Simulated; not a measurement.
## In₇As₆H₂₀ (charge −1): molecular dynamics (part 3 of 3)

The same run, continued: In₇As₆H₂₀ (In7As6 zinc blende off sphere), charge −1; RKS BLYP/def2-SVP. The geometry comes from this level: PBE-D4/def2-SVP.

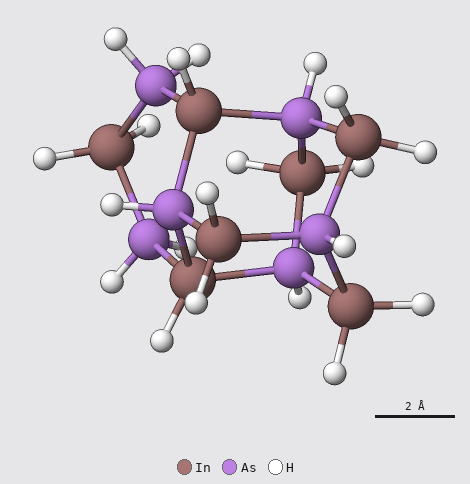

Figure 1. The geometry at step 13 of the log (ball-and-stick view, seen at a tilt).

Trajectory as extended XYZ, continued:
```
33
Properties=species:S:1:pos:R:3:forces:R:3 step=11 time_fs=11.0 energy=-401548.14150 temperature=169.9
In    0.8885   -4.0667    0.7919    0.1261  -1.3065  -0.1817
In   -3.1075    3.0619   -2.3610    0.0596   0.4268  -0.1025
In    0.5578   -0.5566   -2.5248   -0.1203   0.1279  -0.4548
In   -2.2211   -0.9589    0.5962   -0.6990  -0.3821  -0.0167
In    0.7071   -0.7073    3.8973   -0.0264   0.0610   0.6535
In    0.9398    2.2372    0.6039    0.3850   0.4026  -0.1165
In    4.0726   -0.8896    0.7850    0.4633  -0.2460   0.0137
As   -3.4366    0.6075   -1.3673   -0.4793  -0.4307   0.0052
As   -0.4848   -2.3243   -0.8077    0.2096  -0.0975  -0.0270
As    2.1685   -2.1905    2.1824   -0.2957   0.4225  -0.0174
As   -0.5510    3.4886   -1.3853   -0.3095   0.6888   0.4167
As    2.3483    0.4783   -0.8287    0.4924   0.5379  -0.6767
As   -0.7183    0.6799    1.9622   -0.0223   0.7552   0.6423
H     1.9957   -5.1405   -0.1830   -0.1758   0.4312   0.1195
H    -0.2414   -5.1264    1.6994   -0.0007   0.3039  -0.0048
H    -4.2196    3.9031   -1.2652    0.0967   0.1773  -0.3247
H    -2.7932    2.9336   -4.1052   -0.2695   0.1381   0.2781
H     1.3151   -1.3453   -3.9238   -0.0956   0.0919   0.0952
H    -0.7516    0.6868   -2.7218    0.3135  -0.2188  -0.0356
H    -3.5179   -1.6802    1.5667    0.0506   0.0686  -0.1164
H    -0.4989   -1.6474    4.8059    0.0263   0.0164  -0.1101
H     1.7746    0.3458    4.8846   -0.1498  -0.0468  -0.2490
H     1.7955    3.5731    1.3994   -0.1211  -0.1037   0.0376
H     4.8714   -2.2315   -0.0681    0.0249   0.2733  -0.0235
H     4.8562    0.2454    1.8891    0.0281   0.0049  -0.1321
H    -3.4730   -0.1340   -2.6840    0.2656  -0.4042  -0.2619
H    -4.9613    0.3806   -1.2493    0.0070   0.2239   0.2475
H    -1.3926   -2.9820   -1.8237   -0.3268  -0.4496  -0.0816
H     3.0248   -2.8814    3.2171    0.2262  -0.3575   0.2534
H     0.3283    3.4160   -2.6264    0.1259   0.2769  -0.1009
H    -0.4679    5.0485   -1.0486    0.1044  -0.7726  -0.3683
H     3.1040    1.3631   -1.9080   -0.1574  -0.2549   0.6605
H    -1.7008    1.7514    2.5407    0.2438  -0.3585  -0.0209
33
Properties=species:S:1:pos:R:3:forces:R:3 step=12 time_fs=12.0 energy=-401548.07689 temperature=154.1
In    0.8886   -4.0658    0.7930    0.2218  -1.3969  -0.2678
In   -3.1100    3.0605   -2.3607    0.0902   0.4517  -0.1638
In    0.5585   -0.5572   -2.5236   -0.2210   0.2286  -0.5016
In   -2.2195   -0.9593    0.5963   -0.7238  -0.3837  -0.0326
In    0.7075   -0.7078    3.8964    0.1381   0.2014   0.6022
In    0.9386    2.2368    0.6045    0.3642   0.3521  -0.1687
In    4.0722   -0.8899    0.7853    0.4376  -0.2964  -0.0141
As   -3.4374    0.6100   -1.3667   -0.3948  -0.4052   0.0830
As   -0.4838   -2.3232   -0.8078    0.2906  -0.0445   0.0649
As    2.1697   -2.1936    2.1839   -0.3626   0.4988  -0.0878
As   -0.5488    3.4938   -1.3859   -0.3264   0.6970   0.4227
As    2.3494    0.4765   -0.8308    0.4728   0.5347  -0.6554
As   -0.7218    0.6805    1.9598    0.0297   0.7570   0.6487
H     2.0053   -5.1571   -0.1885   -0.2566   0.5197   0.1884
H    -0.2348   -5.1353    1.6927   -0.0213   0.2986   0.0095
H    -4.2283    3.8940   -1.2606    0.1117   0.1792  -0.3474
H    -2.7825    2.9317   -4.1126   -0.2972   0.1468   0.3652
H     1.3137   -1.3471   -3.9285   -0.1162   0.1116   0.1206
H    -0.7697    0.7019   -2.7243    0.4490  -0.3425  -0.0150
H    -3.5125   -1.6808    1.5721    0.0497   0.0681  -0.1218
H    -0.4878   -1.6292    4.7986   -0.1132  -0.0937  -0.0136
H     1.7817    0.3421    4.8964   -0.1887  -0.0809  -0.3025
H     1.8010    3.5640    1.3916   -0.0922  -0.0534   0.0735
H     4.8685   -2.2417   -0.0534    0.0291   0.2751  -0.0386
H     4.8535    0.2353    1.8906    0.0530   0.0527  -0.0973
H    -3.4577   -0.1216   -2.6840    0.2466  -0.4527  -0.3246
H    -4.9581    0.3820   -1.2531   -0.0574   0.2049   0.2399
H    -1.3843   -2.9716   -1.8247   -0.4148  -0.5211  -0.1711
H     3.0231   -2.8746    3.2188    0.2868  -0.4131   0.3256
H     0.3288    3.4251   -2.6260    0.1415   0.2521  -0.1299
H    -0.4575    5.0546   -1.0581    0.0871  -0.7682  -0.3418
H     3.1012    1.3549   -1.9155   -0.1392  -0.2341   0.6541
H    -1.7037    1.7544    2.5295    0.2259  -0.3437  -0.0029
33
Properties=species:S:1:pos:R:3:forces:R:3 step=13 time_fs=13.0 energy=-401548.03702 temperature=144.1
In    0.8887   -4.0650    0.7940    0.2972  -1.4516  -0.3357
In   -3.1125    3.0591   -2.3604    0.1223   0.4732  -0.2051
In    0.5591   -0.5578   -2.5224   -0.2970   0.3042  -0.5363
In   -2.2179   -0.9597    0.5963   -0.7380  -0.3812  -0.0533
In    0.7079   -0.7084    3.8954    0.2916   0.3264   0.5326
In    0.9375    2.2364    0.6052    0.3394   0.2933  -0.2230
In    4.0718   -0.8904    0.7855    0.4042  -0.3352  -0.0370
As   -3.4383    0.6124   -1.3661   -0.3095  -0.4204   0.0885
As   -0.4827   -2.3221   -0.8079    0.3102  -0.0376   0.0903
As    2.1709   -2.1966    2.1853   -0.3704   0.5266  -0.0880
As   -0.5467    3.4990   -1.3866   -0.3247   0.6180   0.3785
As    2.3506    0.4749   -0.8331    0.4166   0.4877  -0.5741
As   -0.7254    0.6812    1.9574    0.1137   0.7206   0.6351
H     2.0125   -5.1687   -0.1922   -0.3098   0.5798   0.2331
H    -0.2283   -5.1413    1.6862   -0.0490   0.2844   0.0297
H    -4.2360    3.8867   -1.2593    0.1172   0.1857  -0.3559
H    -2.7745    2.9312   -4.1166   -0.3158   0.1510   0.4156
H     1.3111   -1.3477   -3.9321   -0.1270   0.1218   0.1337
H    -0.7835    0.7137   -2.7270    0.5465  -0.4311   0.0013
H    -3.5067   -1.6807    1.5764    0.0398   0.0628  -0.1201
H    -0.4777   -1.6120    4.7911   -0.2559  -0.2040   0.0859
H     1.7869    0.3377    4.9053   -0.2116  -0.0988  -0.3396
H     1.8057    3.5543    1.3845   -0.0590   0.0024   0.1114
H     4.8658   -2.2492   -0.0390    0.0391   0.2641  -0.0602
H     4.8514    0.2257    1.8911    0.0781   0.1015  -0.0601
H    -3.4400   -0.1135   -2.6871    0.2181  -0.4525  -0.3048
H    -4.9555    0.3852   -1.2546   -0.1140   0.1813   0.2222
H    -1.3800   -2.9662   -1.8274   -0.4394  -0.5437  -0.1930
H     3.0242   -2.8718    3.2237    0.2888  -0.4197   0.3277
H     0.3307    3.4367   -2.6269    0.1372   0.2204  -0.1332
H    -0.4462    5.0533   -1.0708    0.0713  -0.6685  -0.2895
H     3.0970    1.3445   -1.9167   -0.0842  -0.1698   0.5897
H    -1.7045    1.7541    2.5182    0.1743  -0.2912   0.0336
33
Properties=species:S:1:pos:R:3:forces:R:3 step=14 time_fs=14.0 energy=-401548.02444 temperature=140.9
In    0.8889   -4.0644    0.7950    0.3519  -1.4722  -0.3855
In   -3.1150    3.0577   -2.3602    0.1544   0.4918  -0.2251
In    0.5597   -0.5584   -2.5213   -0.3506   0.3569  -0.5588
In   -2.2163   -0.9602    0.5964   -0.7426  -0.3753  -0.0781
In    0.7083   -0.7089    3.8945    0.4170   0.4232   0.4558
In    0.9364    2.2361    0.6058    0.3140   0.2318  -0.2765
In    4.0715   -0.8908    0.7858    0.3662  -0.3589  -0.0519
As   -3.4393    0.6148   -1.3655   -0.2301  -0.4756   0.0240
As   -0.4815   -2.3210   -0.8080    0.2635  -0.0801   0.0421
As    2.1721   -2.1995    2.1867   -0.3189   0.5060  -0.0164
As   -0.5447    3.5044   -1.3872   -0.3060   0.4533   0.2872
As    2.3518    0.4733   -0.8354    0.3261   0.3992  -0.4350
As   -0.7289    0.6819    1.9551    0.2248   0.6508   0.6047
H     2.0167   -5.1748   -0.1937   -0.3361   0.6120   0.2543
H    -0.2223   -5.1446    1.6800   -0.0823   0.2624   0.0548
H    -4.2426    3.8811   -1.2613    0.1131   0.1964  -0.3501
H    -2.7696    2.9322   -4.1165   -0.3241   0.1505   0.4277
H     1.3074   -1.3472   -3.9344   -0.1274   0.1222   0.1341
H    -0.7920    0.7213   -2.7296    0.6072  -0.4860   0.0134
H    -3.5005   -1.6800    1.5795    0.0216   0.0531  -0.1117
H    -0.4702   -1.5967    4.7845   -0.3847  -0.3015   0.1756
H     1.7901    0.3323    4.9109   -0.2180  -0.1003  -0.3588
H     1.8097    3.5447    1.3785   -0.0248   0.0586   0.1482
H     4.8636   -2.2542   -0.0253    0.0544   0.2412  -0.0873
H     4.8499    0.2170    1.8911    0.1009   0.1472  -0.0244
H    -3.4203   -0.1098   -2.6932    0.1782  -0.4061  -0.2051
H    -4.9539    0.3902   -1.2540   -0.1539   0.1554   0.1950
H    -1.3799   -2.9659   -1.8319   -0.3954  -0.5136  -0.1400
H     3.0281   -2.8730    3.2316    0.2313  -0.3778   0.2581
H     0.3339    3.4504   -2.6291    0.1131   0.1819  -0.1110
H    -0.4343    5.0456   -1.0863    0.0584  -0.4755  -0.2142
H     3.0921    1.3325   -1.9123    0.0054  -0.0650   0.4697
H    -1.7035    1.7510    2.5073    0.0937  -0.2058   0.0854
33
Properties=species:S:1:pos:R:3:forces:R:3 step=15 time_fs=15.0 energy=-401548.03072 temperature=142.2
In    0.8891   -4.0639    0.7960    0.3849  -1.4609  -0.4170
In   -3.1175    3.0564   -2.3599    0.1848   0.5082  -0.2227
In    0.5602   -0.5589   -2.5203   -0.3835   0.3885  -0.5697
In   -2.2148   -0.9607    0.5965   -0.7391  -0.3669  -0.1060
In    0.7088   -0.7094    3.8937    0.4952   0.4786   0.3854
In    0.9353    2.2358    0.6063    0.2923   0.1739  -0.3257
In    4.0711   -0.8913    0.7861    0.3275  -0.3647  -0.0560
As   -3.4402    0.6171   -1.3649   -0.1620  -0.5604  -0.0893
As   -0.4804   -2.3199   -0.8081    0.1624  -0.1640  -0.0664
As    2.1732   -2.2024    2.1881   -0.2224   0.4478   0.1103
As   -0.5426    3.5097   -1.3877   -0.2754   0.2114   0.1583
As    2.3531    0.4717   -0.8378    0.2066   0.2755  -0.2465
As   -0.7324    0.6827    1.9528    0.3540   0.5566   0.5632
H     2.0176   -5.1750   -0.1927   -0.3366   0.6168   0.2530
H    -0.2171   -5.1454    1.6742   -0.1194   0.2347   0.0833
H    -4.2481    3.8773   -1.2668    0.0999   0.2109  -0.3307
H    -2.7678    2.9346   -4.1124   -0.3214   0.1455   0.4010
H     1.3024   -1.3455   -3.9353   -0.1177   0.1126   0.1220
H    -0.7948    0.7244   -2.7322    0.6321  -0.5086   0.0216
H    -3.4941   -1.6788    1.5815   -0.0036   0.0397  -0.0977
H    -0.4663   -1.5843    4.7796   -0.4802  -0.3722   0.2409
H     1.7912    0.3259    4.9132   -0.2080  -0.0856  -0.3591
H     1.8136    3.5356    1.3739    0.0064   0.1094   0.1805
H     4.8619   -2.2569   -0.0123    0.0741   0.2082  -0.1184
H     4.8495    0.2098    1.8909    0.1187   0.1853   0.0053
H    -3.3988   -0.1100   -2.7012    0.1264  -0.3257  -0.0482
H    -4.9539    0.3967   -1.2516   -0.1705   0.1290   0.1597
H    -1.3836   -2.9706   -1.8378   -0.2946  -0.4391  -0.0251
H     3.0342   -2.8778    3.2421    0.1286  -0.2989   0.1336
H     0.3382    3.4658   -2.6323    0.0734   0.1367  -0.0687
H    -0.4218    5.0333   -1.1038    0.0499  -0.1984  -0.1205
H     3.0872    1.3198   -1.9034    0.1239   0.0734   0.3025
H    -1.7017    1.7459    2.4972   -0.0069  -0.0971   0.1470
```

This output came from the following input.

Input:
```yaml
crystal:
  periodic: [false, false, false]
  atoms:
    - {symbol: In, position_ang: [0.885752, -4.080906, 0.781273]}
    - {symbol: In, position_ang: [-3.080054, 3.079607, -2.363537]}
    - {symbol: In, position_ang: [0.552299, -0.551406, -2.539425]}
    - {symbol: In, position_ang: [-2.242507, -0.956270, 0.595403]}
    - {symbol: In, position_ang: [0.700717, -0.702478, 3.911407]}
    - {symbol: In, position_ang: [0.954423, 2.243772, 0.596903]}
    - {symbol: In, position_ang: [4.079737, -0.885634, 0.782247]}
    - {symbol: As, position_ang: [-3.432119, 0.575763, -1.376592]}
    - {symbol: As, position_ang: [-0.497605, -2.339218, -0.809487]}
    - {symbol: As, position_ang: [2.155034, -2.156083, 2.169392]}
    - {symbol: As, position_ang: [-0.576131, 3.432247, -1.376697]}
    - {symbol: As, position_ang: [2.338158, 0.499107, -0.807635]}
    - {symbol: As, position_ang: [-0.678828, 0.677835, 1.993340]}
    - {symbol: H, position_ang: [2.013645, -4.937565, -0.250114]}
    - {symbol: H, position_ang: [-0.316428, -4.883706, 1.774541]}
    - {symbol: H, position_ang: [-4.124938, 4.125992, -1.423500]}
    - {symbol: H, position_ang: [-3.009571, 3.009755, -4.105742]}
    - {symbol: H, position_ang: [1.335313, -1.331006, -3.895282]}
    - {symbol: H, position_ang: [-0.688572, 0.690461, -2.762321]}
    - {symbol: H, position_ang: [-3.583913, -1.654823, 1.475544]}
    - {symbol: H, position_ang: [-0.465536, -1.719742, 4.734480]}
    - {symbol: H, position_ang: [1.718021, 0.463046, 4.735473]}
    - {symbol: H, position_ang: [1.652811, 3.585539, 1.476619]}
    - {symbol: H, position_ang: [4.936691, -2.011539, -0.251090]}
    - {symbol: H, position_ang: [4.882956, 0.316303, 1.775539]}
    - {symbol: H, position_ang: [-3.487804, -0.334784, -2.602699]}
    - {symbol: H, position_ang: [-4.937331, 0.496426, -1.081745]}
    - {symbol: H, position_ang: [-1.461517, -3.176559, -1.660718]}
    - {symbol: H, position_ang: [2.997579, -2.996660, 3.139166]}
    - {symbol: H, position_ang: [0.334545, 3.485802, -2.602825]}
    - {symbol: H, position_ang: [-0.495553, 4.937739, -1.083572]}
    - {symbol: H, position_ang: [3.177299, 1.462750, -1.657384]}
    - {symbol: H, position_ang: [-1.636574, 1.636204, 2.709048]}
basis:
  gaussian: {orbitals: def2-SVP, fitting: {mean_field: def2-universal-jkfit}}
total_charge: -1
hamiltonian: {xc: {name: BLYP}}
md: {timestep: 1 fs, n_steps: 15, ensemble: nve, temperature: 300, initial_velocities: maxwell_boltzmann, seed: 685}
scf: {omitted_lower_state_checks: [starts]}
```

Command:
```bash
dft run in.yaml --threads 2 --pin off --events-out ev --progress --plain --max-ram 22528MiB --backend cuda --devices 0, --max-vram 18GiB
```

Summary:

| quantity | value |
| --- | --- |
| outcome | finished |
| mean temperature over the second half | 170 K |
| trajectory | 15 steps, 15 fs |
| ensemble | nve |
| temperature in the input | 300 K |
| time step | 1 fs |
| potential energy (last step) | −401548.0316 eV |
| SCF solution under orbital rotations (last step) | stable |
| largest force (length of the vector) (last step) | 1.567 eV/Å |
| hardware | 2 CPU threads and a GPU, shared host |
| wall time | 69 s (CPU time 96 s) |
| peak memory | 1.2 GiB |

Remarks:

So short a trajectory is not equilibrated.

Hardware used: one NVIDIA H100 GPU, with 2 threads of AMD EPYC 7R13. The machine and GPU were shared, and the program was a development build.
